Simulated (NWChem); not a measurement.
Run report: HF₂ (charge −1), geometry relaxation (part 1 of 3)

System: HF₂, charge −1.
Method: BP86/aug-cc-pVDZ, RKS (NWChem 7.3.0).

The geometry comes from this level: PBE0-D4/def2-TZVPD.

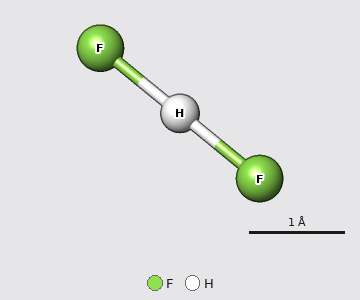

Fig. 1: The structure as given in the input (ball-and-stick view, seen at an oblique angle). Bond lengths as drawn: F–H 1.14 Å.

**Input**
```
start mol
title "F2H"
memory 2200 mb
charge -1
geometry units angstroms
 F    -0.973200    0.344400   -0.491000
 H     0.000000    0.000000    0.000000
 F     0.973200   -0.344400    0.491000
end
basis spherical bse
 * library aug-cc-pVDZ
end
dft
 xc becke88 perdew86
 grid fine
 convergence energy 1e-08
 iterations 100
 mulliken
 print low
end
driver
 tight
 maxiter 40
end
task dft optimize
```

Hardware: 1 thread of AMD EPYC (Zen 3), 24 GiB of memory available, shared host.

Run as:
```bash
nwchem mol.nw > mol.out
```

**The program's output**
```
Northwest Computational Chemistry Package (NWChem) 7.3.0
             --------------------------------------------------------

           Job information
           ---------------

    nwchem branch   = 7.3.0
    use scalapack   = T
    input           = mol.nw
    prefix          = mol.
    data base       = ./mol.db
    status          = startup
    nproc           =        1

           Memory information
           ------------------

    heap     =     72089600 doubles =      550.0 Mbytes
    stack    =     72089597 doubles =      550.0 Mbytes
    global   =    144179200 doubles =     1100.0 Mbytes (distinct from heap & stack)
    total    =    288358397 doubles =     2200.0 Mbytes
    verify   = yes
    hardfail = no

           Directory information
           ---------------------

  0 permanent = .
  0 scratch   = .

                                NWChem Input Module
                                -------------------

                                        F2H
                                        ---

 Scaling coordinates for geometry "geometry" by  1.889725989
 (inverse scale =  0.529177249)

 ORDER OF PRIMARY AXIS IS BEING SET TO 4
 D4H symmetry detected

          ------
          auto-z
          ------
  autoz: insufficient variables                     2                    3
     1 autoz failed with cvr_scaling = 1.2 changing to 1.3
  autoz: insufficient variables                     2                    3
     2 autoz failed with cvr_scaling = 1.3 changing to 1.4
  autoz: insufficient variables                     2                    3
     3 autoz failed with cvr_scaling = 1.4 changing to 1.5
  autoz: insufficient variables                     2                    3
     4 autoz failed with cvr_scaling = 1.5 changing to 1.6
  autoz: insufficient variables                     2                    3
     5 autoz failed with cvr_scaling = 1.6 changing to 1.7
  autoz: insufficient variables                     2                    3

 AUTOZ failed to generate good internal coordinates.
 Cartesian coordinates will be used in optimizations.

                             Geometry "geometry" -> ""
                             -------------------------

 Output coordinates in angstroms (scale by  1.889725989 to convert to a.u.)

  No.       Tag          Charge          X              Y              Z
 ---- ---------------- ---------- -------------- -------------- --------------
    1 F                    9.0000     0.00000000     0.00000000    -1.14315817
    2 H                    1.0000     0.00000000     0.00000000     0.00000000
    3 F                    9.0000     0.00000000     0.00000000     1.14315817

      Atomic Mass
      -----------

      F                 18.998400
      H                  1.007825

 Effective nuclear repulsion energy (a.u.)      27.0801275784

            Nuclear Dipole moment (a.u.)
            ----------------------------
        X                 Y               Z
 ---------------- ---------------- ----------------
     0.0000000000     0.0000000000     0.0000000000

      Symmetry information
      --------------------

 Group name             D4h
 Group number             28
 Group order              16
 No. of unique centers     2

      Symmetry unique atoms

     1    2

            XYZ format geometry
            -------------------
     3
 geometry
 F                     0.00000000     0.00000000    -1.14315817
 H                     0.00000000     0.00000000     0.00000000
 F                     0.00000000     0.00000000     1.14315817

 Summary of "ao basis" -> "" (spherical)
 ------------------------------------------------------------------------------
       Tag                 Description            Shells   Functions and Types
 ---------------- ------------------------------  ------  ---------------------
 *                        aug-cc-pVDZ                 on all atoms

  perdew86 is a nonlocal functional; adding perdew81 local functional.

                           NWChem Geometry Optimization
                           ----------------------------

                                        F2H

 maximum gradient threshold         (gmax) =   0.000015
 rms gradient threshold             (grms) =   0.000010
 maximum cartesian step threshold   (xmax) =   0.000060
 rms cartesian step threshold       (xrms) =   0.000040
 fixed trust radius                (trust) =   0.300000
 maximum step size to saddle      (sadstp) =   0.100000
 energy precision                  (eprec) =   5.0D-06
 maximum number of steps          (nptopt) =   40
 initial hessian option           (inhess) =    0
 line search option               (linopt) =    1
 hessian update option            (modupd) =    1
 saddle point option              (modsad) =    0
 initial eigen-mode to follow     (moddir) =    0
 initial variable to follow       (vardir) =    0
 follow first negative mode     (firstneg) =    T
 apply conjugacy                    (opcg) =    F
 source of zmatrix                         =

          -------------------
          Energy Minimization
          -------------------

 Using diagonal initial Hessian

          --------
          Step   0
          --------

                         Geometry "geometry" -> "geometry"
                         ---------------------------------

 Output coordinates in angstroms (scale by  1.889725989 to convert to a.u.)

  No.       Tag          Charge          X              Y              Z
 ---- ---------------- ---------- -------------- -------------- --------------
    1 F                    9.0000     0.00000000     0.00000000    -1.14315817
    2 H                    1.0000     0.00000000     0.00000000     0.00000000
    3 F                    9.0000     0.00000000     0.00000000     1.14315817

      Atomic Mass
      -----------

      F                 18.998400
      H                  1.007825

 Effective nuclear repulsion energy (a.u.)      27.0801275784

            Nuclear Dipole moment (a.u.)
            ----------------------------
        X                 Y               Z
 ---------------- ---------------- ----------------
     0.0000000000     0.0000000000     0.0000000000

      Symmetry information
      --------------------

 Group name             D4h
 Group number             28
 Group order              16
 No. of unique centers     2

      Symmetry unique atoms

     1    2

                                 NWChem DFT Module
                                 -----------------

                                        F2H

                      Basis "ao basis" -> "ao basis" (spherical)
                      -----
  [basis functions not shown]

 Summary of "ao basis" -> "ao basis" (spherical)
 ------------------------------------------------------------------------------
       Tag                 Description            Shells   Functions and Types
 ---------------- ------------------------------  ------  ---------------------
 F                        aug-cc-pVDZ                9       23   4s3p2d
 H                        aug-cc-pVDZ                5        9   3s2p

  Caching 1-el integrals

 !! scf_movecs_sym_adapt:    8 vectors were symmetry contaminated

  Symmetry fudging

 !! scf_movecs_sym_adapt:    8 vectors were symmetry contaminated

   Time after variat. SCF:      0.1

     ---------------------------------------------
      Total Density - Mulliken Population Analysis
     ---------------------------------------------

    Atom       Charge   Shell Charges
 -----------   ------   -------------------------------------------------------
    1 F    9     9.80   2.00  0.83  1.07  0.09  3.04  2.38  0.38  0.00  0.00
    2 H    1     0.41   0.42 -0.07 -0.00  0.10 -0.05
    3 F    9     9.80   2.00  0.83  1.07  0.09  3.04  2.38  0.38  0.00  0.00
   Time prior to 1st pass:      0.1

           Memory utilization after 1st SCF pass:
           Heap Space remaining (MW):       38.18            38176296
          Stack Space remaining (MW):       72.09            72089156

   convergence    iter        energy       DeltaE   RMS-Dens  Diis-err    time
 ---------------- ----- ----------------- --------- --------- ---------  ------
 d= 0,ls=0.0,diis     1   -200.3096621180 -2.27D+02  1.72D-02  1.26D+00     0.3
 d= 0,ls=0.0,diis     2   -200.2333961927  7.63D-02  1.16D-02  2.12D+00     0.4
 d= 0,ls=0.0,diis     3   -200.3931293404 -1.60D-01  2.08D-03  1.01D-01     0.5
 d= 0,ls=0.0,diis     4   -200.4011878487 -8.06D-03  4.23D-04  1.53D-03     0.6
 d= 0,ls=0.0,diis     5   -200.4013181181 -1.30D-04  3.92D-05  7.43D-06     0.7
 d= 0,ls=0.0,diis     6   -200.4013189557 -8.38D-07  4.59D-06  2.94D-07     0.8
 d= 0,ls=0.0,diis     7   -200.4013189800 -2.43D-08  2.63D-07  1.16D-09     0.9
 d= 0,ls=0.0,diis     8   -200.4013189801 -9.91D-11  1.35D-08  3.14D-12     1.0

         Total DFT energy =     -200.401318980077
      One electron energy =     -339.735480717112
           Coulomb energy =      133.736441619584
    Exchange-Corr. energy =      -21.482407460941
 Nuclear repulsion energy =       27.080127578391

 Numeric. integr. density =       19.999999751545

     Total iterative time =      0.9s

                  Occupations of the irreducible representations
                  ----------------------------------------------

                     irrep           alpha         beta
                     --------     --------     --------
                     a1g               3.0          3.0
                     a1u               0.0          0.0
                     a2g               0.0          0.0
                     a2u               3.0          3.0
                     b1g               0.0          0.0
                     b1u               0.0          0.0
                     b2g               0.0          0.0
                     b2u               0.0          0.0
                     eg                2.0          2.0
                     eu                2.0          2.0

     ---------------------------------------------
      Total Density - Mulliken Population Analysis
     ---------------------------------------------

    Atom       Charge   Shell Charges
 -----------   ------   -------------------------------------------------------
    1 F    9     9.73   2.01  0.89  1.01  0.13  3.32  1.99  0.38  0.00  0.00
    2 H    1     0.54   0.55 -0.13 -0.00  0.14 -0.00
    3 F    9     9.73   2.01  0.89  1.01  0.13  3.32  1.99  0.38  0.00  0.00

     -------------------------------------------
      Total Density - Lowdin Population Analysis
     -------------------------------------------

    Atom       Charge   Shell Charges
 -----------   ------   -------------------------------------------------------
    1 F    9     9.30   1.92  0.91  0.76  0.14  3.15  1.99  0.40  0.00  0.02
    2 H    1     1.39   0.37  0.14  0.02  0.38  0.49
    3 F    9     9.30   1.92  0.91  0.76  0.14  3.15  1.99  0.40  0.00  0.02

                         DFT ENERGY GRADIENTS

    atom               coordinates                        gradient
                 x          y          z           x          y          z
   1 F       0.000000   0.000000  -2.160256    0.000000   0.000000   0.011648
   2 H       0.000000   0.000000   0.000000    0.000000   0.000000  -0.000000
   3 F       0.000000   0.000000   2.160256    0.000000   0.000000  -0.011648

@ ---- ---------------- -------- -------- -------- -------- -------- --------
@    0    -200.40131898  0.0D+00  0.01165  0.00549  0.00000  0.00000      1.5

                                 NWChem DFT Module
                                 -----------------

                                        F2H

  Caching 1-el integrals
   Time after variat. SCF:      1.5

     ---------------------------------------------
      Total Density - Mulliken Population Analysis
     ---------------------------------------------

    Atom       Charge   Shell Charges
 -----------   ------   -------------------------------------------------------
    1 F    9     9.73   2.01  0.89  1.01  0.13  3.32  1.99  0.38  0.00  0.00
    2 H    1     0.54   0.55 -0.13 -0.00  0.13 -0.00
    3 F    9     9.73   2.01  0.89  1.01  0.13  3.32  1.99  0.38  0.00  0.00
   Time prior to 1st pass:      1.5

           Memory utilization after 1st SCF pass:
           Heap Space remaining (MW):       38.18            38176296
          Stack Space remaining (MW):       72.09            72089156

   convergence    iter        energy       DeltaE   RMS-Dens  Diis-err    time
 ---------------- ----- ----------------- --------- --------- ---------  ------
 d= 0,ls=0.0,diis     1   -200.4016510783 -2.27D+02  7.26D-04  2.28D-03     1.7
 d= 0,ls=0.0,diis     2   -200.4018182994 -1.67D-04  9.91D-05  3.50D-05     1.8
 d= 0,ls=0.0,diis     3   -200.4018196642 -1.36D-06  5.29D-05  2.19D-05     1.9
 d= 0,ls=0.0,diis     4   -200.4018211751 -1.51D-06  1.60D-05  5.61D-06     2.0
 d= 0,ls=0.0,diis     5   -200.4018216238 -4.49D-07  1.51D-06  1.22D-08     2.1
 d= 0,ls=0.0,diis     6   -200.4018216249 -1.15D-09  3.47D-08  2.31D-12     2.3

         Total DFT energy =     -200.401821624950
      One electron energy =     -338.752474391206
           Coulomb energy =      133.230833985933
    Exchange-Corr. energy =      -21.470156164634
 Nuclear repulsion energy =       26.589974944957

 Numeric. integr. density =       19.999999848694

     Total iterative time =      0.8s

                  Occupations of the irreducible representations
                  ----------------------------------------------

                     irrep           alpha         beta
                     --------     --------     --------
                     a1g               3.0          3.0
                     a1u               0.0          0.0
                     a2g               0.0          0.0
                     a2u               3.0          3.0
                     b1g               0.0          0.0
                     b1u               0.0          0.0
                     b2g               0.0          0.0
                     b2u               0.0          0.0
                     eg                2.0          2.0
                     eu                2.0          2.0

     ---------------------------------------------
      Total Density - Mulliken Population Analysis
     ---------------------------------------------

    Atom       Charge   Shell Charges
 -----------   ------   -------------------------------------------------------
    1 F    9     9.74   2.01  0.89  1.01  0.13  3.32  2.00  0.38  0.00  0.00
    2 H    1     0.52   0.53 -0.12 -0.00  0.13 -0.00
    3 F    9     9.74   2.01  0.89  1.01  0.13  3.32  2.00  0.38  0.00  0.00

     -------------------------------------------
      Total Density - Lowdin Population Analysis
     -------------------------------------------

    Atom       Charge   Shell Charges
 -----------   ------   -------------------------------------------------------
    1 F    9     9.32   1.92  0.91  0.77  0.14  3.15  2.00  0.41  0.00  0.02
    2 H    1     1.36   0.37  0.14  0.02  0.35  0.48
    3 F    9     9.32   1.92  0.91  0.77  0.14  3.15  2.00  0.41  0.00  0.02
 Line search:
     step= 1.00 grad=-9.3D-04 hess= 4.3D-04 energy=   -200.401822 mode=accept
 new step= 1.00                   predicted energy=   -200.401822

          --------
          Step   1
          --------

                         Geometry "geometry" -> "geometry"
                         ---------------------------------

 Output coordinates in angstroms (scale by  1.889725989 to convert to a.u.)

  No.       Tag          Charge          X              Y              Z
 ---- ---------------- ---------- -------------- -------------- --------------
    1 F                    9.0000     0.00000000     0.00000000    -1.16423085
    2 H                    1.0000     0.00000000     0.00000000     0.00000000
    3 F                    9.0000     0.00000000     0.00000000     1.16423085

      Atomic Mass
      -----------

      F                 18.998400
      H                  1.007825

 Effective nuclear repulsion energy (a.u.)      26.5899749450

            Nuclear Dipole moment (a.u.)
            ----------------------------
        X                 Y               Z
 ---------------- ---------------- ----------------
     0.0000000000     0.0000000000     0.0000000000

      Symmetry information
      --------------------

 Group name             D4h
 Group number             28
 Group order              16
 No. of unique centers     2

      Symmetry unique atoms

     1    2

                                 NWChem DFT Module
                                 -----------------

                                        F2H

  The DFT is already converged

         Total DFT energy =   -200.401821624950

                         DFT ENERGY GRADIENTS

    atom               coordinates                        gradient
                 x          y          z           x          y          z
   1 F       0.000000   0.000000  -2.200077    0.000000   0.000000   0.001177
   2 H       0.000000   0.000000   0.000000    0.000000   0.000000   0.000000
   3 F       0.000000   0.000000   2.200077    0.000000   0.000000  -0.001177

  ---- ---------------- -------- -------- -------- -------- -------- --------
@    1    -200.40182162 -5.0D-04  0.00118  0.00055  0.01877  0.03982      2.8
```

The NWChem run behind this (3 atoms in its input) needed 6.3 s of wall time on one thread of AMD EPYC 7B13 (Zen 3). The machine was shared with other jobs.
